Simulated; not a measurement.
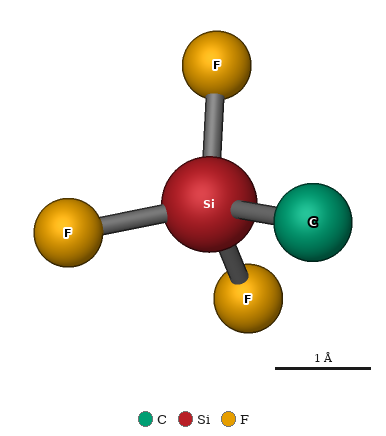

*The structure as given in the input (ball-and-stick view, seen at a tilt).*

Bond lengths as drawn: C–Si 1.80 Å and F–Si 1.57 Å.

## CF3Si: geometry relaxation

The run: geometry relaxation of CF3Si, multiplicity 2. Method and program: wB97X-V/def2-SVP, UKS.

Figures and captions count atoms from 1; the log counts them from 0 in places.

Input:
```yaml
crystal:
  periodic: [false, false, false]
  atoms:
    - symbol: C
      position_ang: [-0.165800, -1.214800, 0.356500]
    - symbol: Si
      position_ang: [0.078600, 0.488400, -0.158600]
    - symbol: F
      position_ang: [-1.011900, 0.906200, -1.204900]
    - symbol: F
      position_ang: [1.491100, 0.664500, -0.816000]
    - symbol: F
      position_ang: [-0.019800, 1.452900, 1.073600]
basis:
  gaussian: {orbitals: def2-SVP}
magnetization: {spin_polarized: true, initial_magnetization: 1}
hamiltonian: {xc: {name: wB97X-V}}
relax: {}
```

Machine: 1 thread of Arm Neoverse V1, 24 GiB of memory available, shared host.

Launch command:
```bash
dft run input.yaml --threads 1 --pin off --max-ram 3480MiB --events-out events.jsonl --progress --plain --runs-dir runs
```

Output:
```
The last accepted step is kept in runs//last_step.txt (removed where the run ends without a failure and the disk answers)
Functional definition: wB97X-V
  name "wB97X-V"
  parameter omega = 0.3/bohr
  parameter cx = 0.167
  parameter cx1 = 0.603
  parameter cx2 = 1.194
  parameter css0 = 0.556
  parameter css1 = -0.257
  parameter cos0 = 1.219
  parameter cos1 = -1.850
  parameter b = 6.0
  parameter c = 0.01
  exchange = spin_sum(e_x_unif_sr(omega)*poly(b97_u_x, 1 - cx, cx1, cx2)) + cx*exact_x_sr(omega) + exact_x_lr(omega)
  correlation = spin_sum(e_c_pw_same_spin*poly(b97_u_same, css0, css1))
      + integral(e_c_pw_opposite_spin*poly(b97_u_opposite, cos0, cos1)) + vv10(b, c)
740 factors; integrals over basis functions are off by at most 3.8e-4 eV
223 factors; integrals over basis functions are off by at most 3.9e-7 eV
mean field evaluation 1: about -17046.3054 eV, gradient 3.1e1 eV
mean field evaluation 2: about -17046.5449 eV, gradient 3.3e1 eV
mean field evaluation 4: about -17049.6312 eV, gradient 4.3e-1 eV
mean field evaluation 8: about -17049.6391 eV, gradient 2.2e-2 eV
mean field evaluation 16: about -17049.7665 eV, gradient 1.1e0 eV
mean field evaluation 32: about -17049.7812 eV, gradient 3.9e-7 eV
mean field evaluation 64: about -17049.7677 eV, gradient 1.1e0 eV
mean field evaluation 96: about -17048.8314 eV, gradient 4.2e0 eV
mean field evaluation 128: about -17049.7145 eV, gradient 2.5e0 eV
mean field -17049.78125744 eV, -626.5679044540 hartree, gradient 2.6e-6 eV, S^2 1.272554; 14 other end points of the search recorded, 0 dependent functions left out
the calculation of the forces begins
reference -17049.78125646 eV, -626.5679044182 hartree; 24, 23 occupied and 50, 51 virtual orbitals, 740 factors
relax step   1: F+E_penalty+E_count = -17049.78125744 eV  Δ(F+E_penalty+E_count) = +0.000e0 eV  max|allowed force component| = 2.145e0 eV/Å  Δτ_max = 0.0000 Å  (758 SCF iters, accepted)
these checks for a lower state are left out or cut short: starts, cluster_reference, orbital_swaps, neighbouring_geometries, increment
740 factors; integrals over basis functions are off by at most 4.2e-4 eV
223 factors; integrals over basis functions are off by at most 4.0e-7 eV
mean field evaluation 160: about -17049.9144 eV, gradient 1.1e-3 eV
mean field evaluation 192: about -17049.9140 eV, gradient 4.7e-4 eV
mean field -17049.91444359 eV, -626.5727989547 hartree, gradient 9.4e-9 eV, S^2 1.215369; 1 other end points of the search recorded, 0 dependent functions left out
the calculation of the forces begins
reference -17049.91444260 eV, -626.5727989186 hartree; 24, 23 occupied and 50, 51 virtual orbitals, 740 factors
relax step   2: F+E_penalty+E_count = -17049.91444359 eV  Δ(F+E_penalty+E_count) = -1.332e-1 eV  max|allowed force component| = 1.015e0 eV/Å  Δτ_max = 0.0445 Å  (349 SCF iters, accepted)
these checks for a lower state are left out or cut short: starts, cluster_reference, orbital_swaps, neighbouring_geometries, increment
740 factors; integrals over basis functions are off by at most 4.5e-4 eV
223 factors; integrals over basis functions are off by at most 4.1e-7 eV
mean field evaluation 224: about -17049.9670 eV, gradient 1.1e-3 eV
mean field -17049.96696975 eV, -626.5747292554 hartree, gradient 2.5e-8 eV, S^2 1.153916; 1 other end points of the search recorded, 0 dependent functions left out
the calculation of the forces begins
reference -17049.96696876 eV, -626.5747292192 hartree; 24, 23 occupied and 50, 51 virtual orbitals, 740 factors
relax step   3: F+E_penalty+E_count = -17049.96696975 eV  Δ(F+E_penalty+E_count) = -5.253e-2 eV  max|allowed force component| = 1.029e-1 eV/Å  Δτ_max = 0.0482 Å  (274 SCF iters, accepted)
these checks for a lower state are left out or cut short: starts, cluster_reference, orbital_swaps, neighbouring_geometries, increment
740 factors; integrals over basis functions are off by at most 4.5e-4 eV
223 factors; integrals over basis functions are off by at most 4.0e-7 eV
mean field -17049.96834206 eV, -626.5747796869 hartree, gradient 3.3e-8 eV, S^2 1.148409; 1 other end points of the search recorded, 0 dependent functions left out
the calculation of the forces begins
reference -17049.96834107 eV, -626.5747796507 hartree; 24, 23 occupied and 50, 51 virtual orbitals, 740 factors
relax step   4: F+E_penalty+E_count = -17049.96834206 eV  Δ(F+E_penalty+E_count) = -1.372e-3 eV  max|allowed force component| = 4.536e-2 eV/Å  Δτ_max = 0.0085 Å  (203 SCF iters, accepted)
these checks for a lower state are left out or cut short: starts, cluster_reference, orbital_swaps, neighbouring_geometries, increment
740 factors; integrals over basis functions are off by at most 4.6e-4 eV
223 factors; integrals over basis functions are off by at most 4.0e-7 eV
mean field evaluation 256: about -17049.9695 eV, gradient 4.2e-2 eV
mean field -17049.96948424 eV, -626.5748216616 hartree, gradient 1.9e-7 eV, S^2 1.140528; 1 other end points of the search recorded, 0 dependent functions left out
the calculation of the forces begins
reference -17049.96948326 eV, -626.5748216253 hartree; 24, 23 occupied and 50, 51 virtual orbitals, 740 factors
relax step   5: F+E_penalty+E_count = -17049.96948424 eV  Δ(F+E_penalty+E_count) = -1.142e-3 eV  max|allowed force component| = 9.646e-3 eV/Å  Δτ_max = 0.0183 Å  (205 SCF iters, accepted)
740 factors; integrals over basis functions are off by at most 4.6e-4 eV
223 factors; integrals over basis functions are off by at most 4.0e-7 eV
mean field evaluation 288: about -17049.8985 eV, gradient 8.9e-3 eV
```

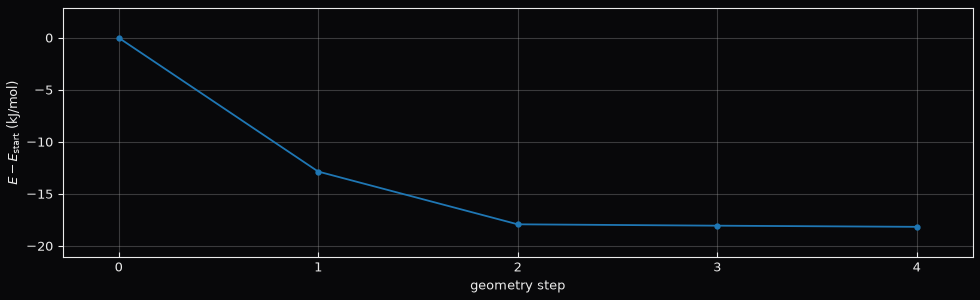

*Progress of the relaxation, step by step (the first geometry is step 0 here and step 1 in the log).*

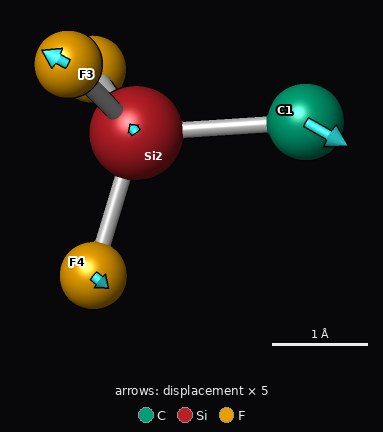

*The starting structure with the displacements as teal arrows, magnified 5 times (ball-and-stick view, seen at a tilt). The two geometries are laid on each other by the best rigid fit.*

The energy falls by 18.2 kJ/mol in 4 geometry steps. The largest force component goes from 2.1 to 0.0096 eV/Å. The largest move after the best rigid fit is that of C1, 0.11 Å. By element the largest moves are C 0.11 Å, F 0.07 Å, Si 0.02 Å. Among the contacts that change: C1–Si2 1.796 → 1.901 Å, Si2–F3 1.568 → 1.601 Å. Among the angles that change: C1–Si2–F4 110.4° → 105.9°, C1–Si2–F3 110.5° → 112.8°. (Atoms are counted from 1 in the order of the input.)

```
mean field -17049.96948424 eV, -626.5748216616 hartree, gradient 1.9e-7 eV, S^2 1.140528; 6 other end points of the search recorded, 0 dependent functions left out
the calculation of the forces begins
reference -17049.96948326 eV, -626.5748216253 hartree; 24, 23 occupied and 50, 51 virtual orbitals, 740 factors
Total energy: -17049.96948326 eV, -626.5748216253 hartree
Atom 0 at    -0.124927    -1.313506     0.362739 Å, force    -0.002042    -0.000069     0.000739 eV/Å
Atom 1 at     0.061518     0.506046    -0.155496 Å, force     0.005046     0.003155    -0.003083 eV/Å
Atom 2 at    -1.041022     0.962656    -1.222705 Å, force     0.001620     0.000560     0.009646 eV/Å
Atom 3 at     1.514058     0.626570    -0.817152 Å, force     0.000415    -0.000218     0.000481 eV/Å
Atom 4 at    -0.037427     1.515435     1.083213 Å, force    -0.005039    -0.003429    -0.007783 eV/Å
Dipole moment:    -0.043383    -0.023498     0.024538 e Å
```

Trajectory as extended XYZ (Å, eV, eV/Å), 5 frames, from step=1 to step=5:
```
5
Properties=species:S:1:pos:R:3:forces:R:3 step=1 energy=-17049.78126
C    -0.1658   -1.2148    0.3565   -0.1927  -2.1447   0.6005
Si    0.0786    0.4884   -0.1586    0.0850   0.6733  -0.2022
F    -1.0119    0.9062   -1.2049   -1.0393   0.4754  -0.9160
F     1.4911    0.6645   -0.8160    1.3117   0.0387  -0.5813
F    -0.0198    1.4529    1.0736   -0.1646   0.9574   1.0989
5
Properties=species:S:1:pos:R:3:forces:R:3 step=2 energy=-17049.91444
C    -0.1616   -1.2582    0.3652   -0.0567  -1.0152   0.2699
Si    0.0762    0.4956   -0.1593    0.0099   0.2507  -0.0668
F    -1.0230    0.9233   -1.2151   -0.5454   0.2672  -0.4587
F     1.5040    0.6625   -0.8212    0.6976  -0.0122  -0.3017
F    -0.0234    1.4740    1.0809   -0.1054   0.5095   0.5573
5
Properties=species:S:1:pos:R:3:forces:R:3 step=3 energy=-17049.96697
C    -0.1484   -1.3042    0.3709    0.0420  -0.1029   0.0066
Si    0.0703    0.5033   -0.1588    0.0007   0.0525  -0.0127
F    -1.0371    0.9466   -1.2250   -0.0300   0.0494  -0.0073
F     1.5177    0.6508   -0.8245    0.0124  -0.0517   0.0061
F    -0.0304    1.5008    1.0880   -0.0250   0.0528   0.0074
5
Properties=species:S:1:pos:R:3:forces:R:3 step=4 energy=-17049.96834
C    -0.1414   -1.3086    0.3689    0.0308  -0.0454  -0.0027
Si    0.0674    0.5043   -0.1578   -0.0048   0.0203  -0.0025
F    -1.0381    0.9518   -1.2249   -0.0186   0.0322   0.0047
F     1.5162    0.6441   -0.8223    0.0147  -0.0381   0.0023
F    -0.0320    1.5056    1.0867   -0.0221   0.0309  -0.0018
5
Properties=species:S:1:pos:R:3:forces:R:3 step=5 energy=-17049.96948
C    -0.1249   -1.3135    0.3627   -0.0020  -0.0001   0.0007
Si    0.0615    0.5060   -0.1555    0.0050   0.0032  -0.0031
F    -1.0410    0.9627   -1.2227    0.0016   0.0006   0.0096
F     1.5141    0.6266   -0.8172    0.0004  -0.0002   0.0005
F    -0.0374    1.5154    1.0832   -0.0050  -0.0034  -0.0078
```

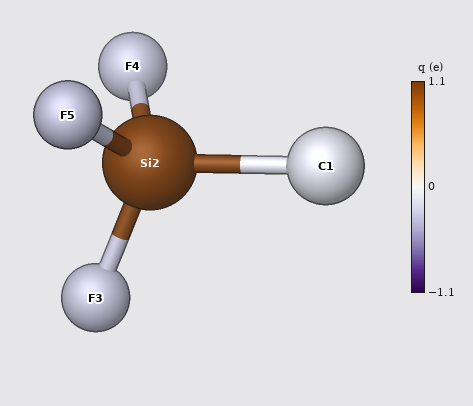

*Mulliken charges, as the colour of each atom (ball-and-stick view, seen at a tilt; atoms are numbered from 1 in the order of the input).*

By element: C −0.16, Si +1.09 and F −0.31 e.

Key numbers:

```json
{"quantity": "outcome", "value": "converged"}
{"quantity": "total energy", "value": "−626.574822 hartree"}
{"quantity": "basis functions", "value": "74"}
{"quantity": "largest force", "value": "0.010 eV/Å"}
{"quantity": "⟨S²⟩", "value": "1.141"}
{"quantity": "SCF solution under orbital rotations", "value": "stable"}
{"quantity": "dipole moment", "value": "0.26 D"}
{"quantity": "wall time", "value": "9.6 min"}
{"quantity": "peak memory", "value": "0.3 GiB"}
```

Remarks:

⟨S²⟩ is 1.14 against 0.75 for a pure state: the solution is spin-contaminated.
